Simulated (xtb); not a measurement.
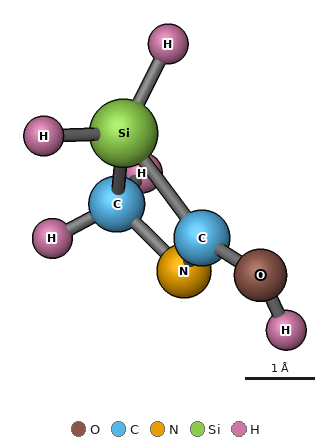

The structure as given in the input (ball-and-stick view, seen at a tilt). Bond lengths as drawn: C–H 1.09 Å, C–N 1.28 to 1.48 Å, C–O 1.33 Å, C–Si 1.91 to 1.93 Å, H–O 0.97 Å and H–Si 1.46 Å.

Geometry relaxation of C₂H₅NOSi (part 1 of 2)

The run: geometry relaxation of C₂H₅NOSi. Method and program: GFN2-xTB (xtb 6.7.1).

The geometry comes from this level: GFN2-xTB.

## Input (mol.xyz)
```
10
start
O     -1.02450000     0.43444000     2.00848000
C     -0.48703000     0.12825000     0.82740000
N     -0.96604000    -0.74134000     0.01420000
C      0.00044000    -0.67721000    -1.10015000
Si     1.02973000     0.68503000    -0.18983000
H     -1.82153000    -0.10406000     2.13626000
H      0.46308000    -1.65313000    -1.25034000
H     -0.50922000    -0.40545000    -2.02513000
H      0.97487000     2.03407000    -0.74451000
H      2.34020000     0.29940000     0.32361000
```

Hardware: 1 thread of Intel Xeon @ 2.90GHz (Ice Lake), 192 GiB of memory available, shared host.

Command:
```bash
xtb --opt vtight -P 1 -- mol.xyz > mol.out 2> xtb.err
```

## Output
```
* xtb version 6.7.1
   ID    Z sym.   atoms
    1    8 O      1
    2    6 C      2, 4
    3    7 N      3
    4   14 Si     5
    5    1 H      6-10

           -------------------------------------------------
          |                Calculation Setup                |
           -------------------------------------------------

          program call               : xtb --opt vtight -P 1 -- mol.xyz
          coordinate file            : mol.xyz
          omp threads                :                     1

           -------------------------------------------------
          |                 G F N 2 - x T B                 |
           -------------------------------------------------

      * Hamiltonian:
        H0-scaling (s, p, d)           1.850000    2.230000    2.230000
        zeta-weighting                 0.500000
      * Dispersion:
        s8                             2.700000
        a1                             0.520000
        a2                             5.000000
        s9                             5.000000
      * Repulsion:
        kExp                           1.500000    1.000000
        rExp                           1.000000
      * Coulomb:
        alpha                          2.000000
        third order                    shell-resolved
        anisotropic                    true
        a3                             3.000000
        a5                             4.000000
        cn-shift                       1.200000
        cn-exp                         4.000000
        max-rad                        5.000000

          ...................................................
          :                      SETUP                      :
          :.................................................:
          :  # basis functions                  31          :
          :  # atomic orbitals                  30          :
          :  # shells                           16          :
          :  # electrons                        28          :
          :  max. iterations                   250          :
          :  Hamiltonian                  GFN2-xTB          :
          :  restarted?                      false          :
          :  GBSA solvation                  false          :
          :  PC potential                    false          :
          :  electronic temp.          300.0000000     K    :
          :  accuracy                    1.0000000          :
          :  -> integral cutoff          0.2500000E+02      :
          :  -> integral neglect         0.1000000E-07      :
          :  -> SCF convergence          0.1000000E-05 Eh   :
          :  -> wf. convergence          0.1000000E-03 e    :
          :  Broyden damping             0.4000000          :
          :  net charge                          0          :
          :  unpaired electrons                  0          :
          ...................................................

 iter      E             dE          RMSdq      gap      omega  full diag
   1    -15.5652458 -0.155652E+02  0.572E+00    3.79       0.0  T
   2    -15.6251847 -0.599389E-01  0.242E+00    3.03       1.0  T
   3    -15.6299157 -0.473100E-02  0.215E+00    3.44       1.0  T
   4    -15.6384091 -0.849337E-02  0.587E-01    3.25       1.0  T
   5    -15.6382812  0.127875E-03  0.328E-01    3.27       1.0  T
   6    -15.6384623 -0.181105E-03  0.161E-01    3.22       1.0  T
   7    -15.6385595 -0.972650E-04  0.558E-02    3.23       1.0  T
   8    -15.6385599 -0.403533E-06  0.235E-02    3.23       1.3  T
   9    -15.6385606 -0.683608E-06  0.727E-03    3.23       4.3  T
  10    -15.6385606  0.152534E-07  0.394E-03    3.23       8.0  T
  11    -15.6385607 -0.439499E-07  0.154E-03    3.23      20.5  T
  12    -15.6385607 -0.501732E-08  0.140E-04    3.23     226.6  T
  13    -15.6385607 -0.289013E-11  0.828E-05    3.23     382.0  T

   *** convergence criteria satisfied after 13 iterations ***

         #    Occupation            Energy/Eh            Energy/eV
      -------------------------------------------------------------
         1        2.0000           -0.7486164             -20.3709
       ...           ...                  ...                  ...
         8        2.0000           -0.4831642             -13.1476
         9        2.0000           -0.4718678             -12.8402
        10        2.0000           -0.4623456             -12.5811
        11        2.0000           -0.4466412             -12.1537
        12        2.0000           -0.3973260             -10.8118
        13        2.0000           -0.3949990             -10.7485
        14        2.0000           -0.3525037              -9.5921 (HOMO)
        15                         -0.2337031              -6.3594 (LUMO)
        16                         -0.2224716              -6.0538
        17                         -0.1830116              -4.9800
        18                         -0.1332693              -3.6264
        19                         -0.0930427              -2.5318
       ...                                ...                  ...
        30                          0.7017510              19.0956
      -------------------------------------------------------------
                  HL-Gap            0.1188006 Eh            3.2327 eV
             Fermi-level           -0.2931034 Eh           -7.9757 eV

 SCC (total)                   0 d,  0 h,  0 min,  0.005 sec
 SCC setup                      ...        0 min,  0.000 sec (  1.360%)
 Dispersion                     ...        0 min,  0.000 sec (  0.760%)
 classical contributions        ...        0 min,  0.000 sec (  0.249%)
 integral evaluation            ...        0 min,  0.001 sec ( 14.833%)
 iterations                     ...        0 min,  0.003 sec ( 52.558%)
 molecular gradient             ...        0 min,  0.002 sec ( 28.709%)
 printout                       ...        0 min,  0.000 sec (  1.338%)

         :::::::::::::::::::::::::::::::::::::::::::::::::::::
         ::                     SUMMARY                     ::
         :::::::::::::::::::::::::::::::::::::::::::::::::::::
         :: total energy             -15.488757448593 Eh    ::
         :: gradient norm              0.000613506880 Eh/a0 ::
         :: HOMO-LUMO gap              3.232728528518 eV    ::
         ::.................................................::
         :: SCC energy               -15.638555474839 Eh    ::
         :: -> isotropic ES            0.045128662032 Eh    ::
         :: -> anisotropic ES          0.000226542694 Eh    ::
         :: -> anisotropic XC          0.008321699194 Eh    ::
         :: -> dispersion             -0.005749322655 Eh    ::
         :: repulsion energy           0.149798026246 Eh    ::
         :: add. restraining           0.000000000000 Eh    ::
         :: total charge               0.000000000000 e     ::
         :::::::::::::::::::::::::::::::::::::::::::::::::::::

      -----------------------------------------------------------
     |                   =====================                   |
     |                        A N C O P T                        |
     |                   =====================                   |
     |               Approximate Normal Coordinate               |
     |                Rational Function Optimizer                |
      -----------------------------------------------------------
      -----------------------------------------------------------
     |                   =====================                   |
     |                        A N C O P T                        |
     |                   =====================                   |
     |               Approximate Normal Coordinate               |
     |                Rational Function Optimizer                |
      -----------------------------------------------------------

          ...................................................
          :                      SETUP                      :
          :.................................................:
          :   optimization level         verytight          :
          :   max. optcycles                   200          :
          :   ANC micro-cycles                  20          :
          :   degrees of freedom                24          :
          :.................................................:
          :   RF solver                   davidson          :
          :   write xtbopt.log                true          :
          :   linear?                        false          :
          :   energy convergence         0.1000000E-06 Eh   :
          :   grad. convergence          0.2000000E-03 Eh/α :
          :   maxmium RF displ.          1.0000000          :
          :   Hlow (freq-cutoff)         0.1000000E-01      :
          :   Hmax (freq-cutoff)         5.0000000          :
          :   S6 in model hess.         20.0000000          :
          ...................................................

generating ANC from exact Hessian ...
Using Lindh-Hessian (1995)
 Shifting diagonal of input Hessian by    2.1781616128860697E-003
 Lowest  eigenvalues of input Hessian
    0.000000    0.000000    0.000000    0.000000    0.000000    0.000000
    0.010000    0.014132    0.014804    0.018107    0.026333    0.035609
    0.050993    0.051865    0.089260    0.110817    0.133150    0.151604
 Highest eigenvalues
    0.907104    1.067563    1.162680    1.238045    1.578574    2.042655

........................................................................
.............................. CYCLE    1 ..............................
........................................................................

 iter      E             dE          RMSdq      gap      omega  full diag
   1    -15.6385607 -0.156386E+02  0.274E-05    3.23       0.0  T
   2    -15.6385607 -0.176570E-11  0.103E-05    3.23    3070.0  T
   3    -15.6385607 -0.907718E-12  0.704E-06    3.23    4489.7  T
     SCC iter.                  ...        0 min,  0.001 sec
     gradient                   ...        0 min,  0.002 sec
 * total energy  :   -15.4887574 Eh     change       -0.2282974E-10 Eh
   gradient norm :     0.0006137 Eh/α   predicted     0.0000000E+00 (-100.00%)
   displ. norm   :     0.0076094 α      lambda       -0.1144427E-05
   maximum displ.:     0.0039842 α      in ANC's #2, #7, #4, ...

........................................................................
.............................. CYCLE    2 ..............................
........................................................................

 iter      E             dE          RMSdq      gap      omega  full diag
   1    -15.6387114 -0.156387E+02  0.195E-02    3.23       0.0  T
   2    -15.6387114 -0.105283E-07  0.128E-02    3.23       2.5  T
   3    -15.6387114  0.175370E-08  0.216E-03    3.23      14.7  T
   4    -15.6387114 -0.752487E-08  0.123E-03    3.23      25.8  T
   5    -15.6387114 -0.169161E-09  0.300E-04    3.23     105.5  T
   6    -15.6387114 -0.137993E-09  0.159E-04    3.23     198.9  T
     SCC iter.                  ...        0 min,  0.002 sec
     gradient                   ...        0 min,  0.002 sec
 * total energy  :   -15.4887582 Eh     change       -0.7799395E-06 Eh
   gradient norm :     0.0001879 Eh/α   predicted    -0.5737169E-06 ( -26.44%)
   displ. norm   :     0.0094380 α      lambda       -0.6287362E-06
   maximum displ.:     0.0080886 α      in ANC's #4, #3, #1, ...

........................................................................
.............................. CYCLE    3 ..............................
........................................................................

 iter      E             dE          RMSdq      gap      omega  full diag
   1    -15.6387664 -0.156388E+02  0.150E-02    3.23       0.0  T
   2    -15.6387665 -0.236267E-07  0.872E-03    3.23       3.6  T
   3    -15.6387665  0.409462E-08  0.204E-03    3.23      15.5  T
   4    -15.6387665 -0.129057E-07  0.103E-03    3.23      30.6  T
   5    -15.6387665  0.179547E-09  0.451E-04    3.23      70.1  T
   6    -15.6387665 -0.544411E-09  0.141E-04    3.23     223.7  T
     SCC iter.                  ...        0 min,  0.002 sec
     gradient                   ...        0 min,  0.002 sec
 * total energy  :   -15.4887587 Eh     change       -0.4593712E-06 Eh
   gradient norm :     0.0002766 Eh/α   predicted    -0.3130863E-06 ( -31.84%)
   displ. norm   :     0.0029437 α      lambda       -0.1270420E-06
   maximum displ.:     0.0016586 α      in ANC's #4, #7, #1, ...

........................................................................
.............................. CYCLE    4 ..............................
........................................................................

 iter      E             dE          RMSdq      gap      omega  full diag
   1    -15.6386937 -0.156387E+02  0.553E-03    3.23       0.0  T
   2    -15.6386937 -0.167183E-08  0.358E-03    3.23       8.8  T
   3    -15.6386937 -0.161721E-09  0.702E-04    3.23      45.1  T
   4    -15.6386937 -0.165750E-09  0.487E-04    3.23      64.9  T
     SCC iter.                  ...        0 min,  0.001 sec
     gradient                   ...        0 min,  0.002 sec
 * total energy  :   -15.4887588 Eh     change       -0.8141106E-07 Eh
   gradient norm :     0.0000551 Eh/α   predicted    -0.6285458E-07 ( -22.79%)
   displ. norm   :     0.0012387 α      lambda       -0.1881652E-07
   maximum displ.:     0.0010744 α      in ANC's #2, #4, #1, ...

   *** GEOMETRY OPTIMIZATION CONVERGED AFTER 4 ITERATIONS ***

------------------------------------------------------------------------
 total energy gain   :        -0.0000013 Eh       -0.0008 kcal/mol
 total RMSD          :         0.0053592 a0        0.0028 Å
 total power (kW/mol):        -0.0008669 (step)   -0.1858 (real)
------------------------------------------------------------------------

 ANCopt (total)                0 d,  0 h,  0 min,  0.019 sec
 optimizer setup                ...        0 min,  0.000 sec (  0.324%)
 model hessian                  ...        0 min,  0.001 sec (  3.177%)
 ANC generation                 ...        0 min,  0.000 sec (  0.652%)
 coordinate transformation      ...        0 min,  0.000 sec (  0.149%)
 single point calculation       ...        0 min,  0.016 sec ( 87.961%)
 optimization log               ...        0 min,  0.000 sec (  1.365%)
 hessian update                 ...        0 min,  0.000 sec (  0.153%)
 rational function              ...        0 min,  0.000 sec (  1.553%)

================
 final structure:
================
```

Cost: the xtb run behind this (10 atoms in its input) needed 0.06 s of wall time on one thread of Intel Xeon Platinum 8375C (Ice Lake). The machine was shared, so the time is rough.
